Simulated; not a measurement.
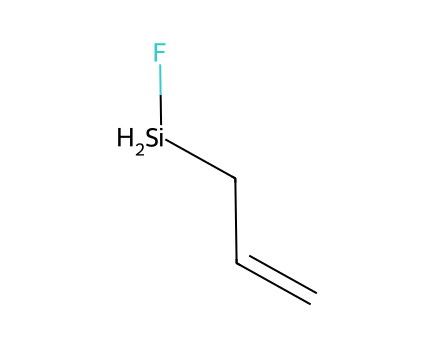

The geometry was computed by an optimisation with PBE-D4/def2-SVP. No frequency run is at hand to confirm it as a minimum. Method: RKS PBE-D4/def2-SVP.

Predict the main results.

The species is C₃H₇FSi (`C=CC[SiH2]F`).
- dipole moment: 1.37 D
- dispersion correction: −22.6 kJ/mol

A run of the calculation behind this (12 atoms in its input) took 26 s of wall time on 2 threads of AMD EPYC 7R13. The host was shared with other jobs. The program was a development build.
